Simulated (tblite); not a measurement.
## Frequency calculation, with input and output: C$_{6}$H$_{12}$BClSi

System: C$_{6}$H$_{12}$BClSi.
Method: GFN2-xTB harmonic vibrations, gas phase (tblite 0.8.0).

It belongs to a series of runs on one base structure; here: H on C replaced by BMe2.

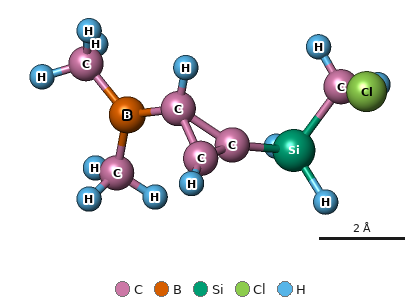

The input geometry (ball-and-stick view, seen on its broad side).

Input file:
```
{"job": {"kind": "ir", "xc": "GFN2-xTB", "basis": "xTB"}, "charge": 0, "multiplicity": 1}
C     -2.185410    -0.713635    -0.741844
B     -1.668317     0.299718     0.355234
C     -2.502877     1.601097     0.679277
C     -0.349175     0.011358     1.103406
C      0.111609    -1.405748     1.369924
C      0.773856    -0.827093     0.419418
Si     2.062581    -0.688640    -0.899146
C      3.404430     0.505001    -0.231377
Cl     4.183817    -0.227643     1.200876
H     -1.381504    -1.272340    -1.219179
H     -2.837846    -1.449879    -0.270920
H     -2.776986    -0.235753    -1.519268
H     -3.575482     1.417733     0.682330
H     -2.237693     2.069657     1.624221
H     -2.327936     2.340938    -0.102320
H      0.009095     0.746976     1.826658
H     -0.081134    -2.237964     2.000356
H      1.500455    -0.079577    -2.110351
H      2.675962    -1.992713    -1.156034
H      4.196717     0.696099    -0.950954
H      2.996917     1.459348     0.093925
```

The first line tells a small driver script what to run in tblite; the rest is the geometry in Å.

Run on 1 CPU thread, shared host.

Launched with:
```bash
OMP_NUM_THREADS=1 python <driver script> task.json out
```

Log:
```
mode    cm-1     km/mol
  1      10.7      0.54
  2      34.5      1.10
  3      45.5      1.58
  4      46.4      0.14
  5      69.9      0.10
  6      86.9      0.73
  7     102.5      0.47
  8     180.3      0.41
  9     185.2      1.38
 10     224.1      1.29
 11     275.2      0.46
 12     305.1     11.58
 13     401.2      3.82
 14     413.4      4.01
 15     490.5     51.51
 16     538.4      3.26
 17     556.6      8.42
 18     632.7     73.96
 19     667.6      6.72
 20     692.2     63.81
 21     708.5     18.36
 22     742.6     55.40
 23     749.9    248.73
 24     755.0    105.82
 25     766.4    158.23
 26     853.1      7.24
 27     855.3    118.96
 28     873.2     98.74
 29     880.6     11.16
 30     915.5     14.35
 31    1042.7      9.15
 32    1092.3     12.22
 33    1096.6      3.42
 34    1141.0    135.54
 35    1188.5      2.57
 36    1204.7    332.52
 37    1315.1     60.22
 38    1385.4     33.87
 39    1392.1     19.73
 40    1434.3      7.64
 41    1490.1      0.56
 42    1491.6      0.42
 43    1498.2      0.97
 44    1502.5      0.70
 45    1835.3     90.80
 46    2227.0    329.13
 47    2260.8    234.61
 48    2933.4     84.30
 49    2994.7     11.32
 50    2997.4     11.95
 51    2998.9     43.73
 52    2999.3      5.32
 53    3014.2     40.73
 54    3026.6     30.18
 55    3034.2     27.40
 56    3034.8     53.92
 57    3233.0      6.28
```

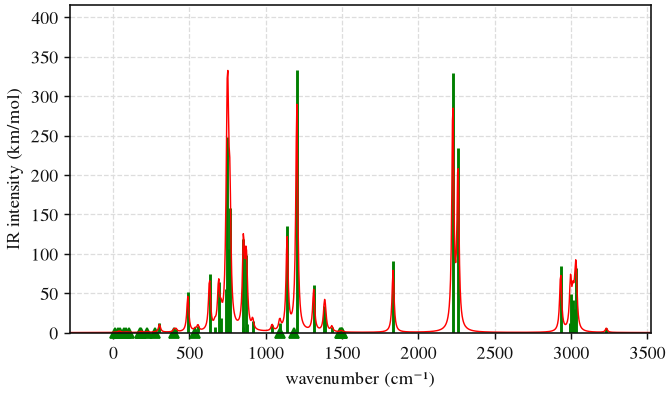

Harmonic infrared spectrum, unscaled: sticks (degenerate modes added up, dark ones marked on the axis) with a Lorentzian envelope of 16 cm⁻¹ full width, scaled to the tallest stick. 57 modes from 11 to 3233 cm⁻¹, none imaginary. The strongest line is at 1205 cm⁻¹ (333 km/mol).

Key numbers:

- outcome: converged
- total energy: −717.4376 eV
- zero-point energy: 98.5320 kcal/mol
- wall time: 1.9 s
- peak memory: 0.18 GiB

Hardware: one thread of Arm Neoverse N1. The machine was shared with other jobs.
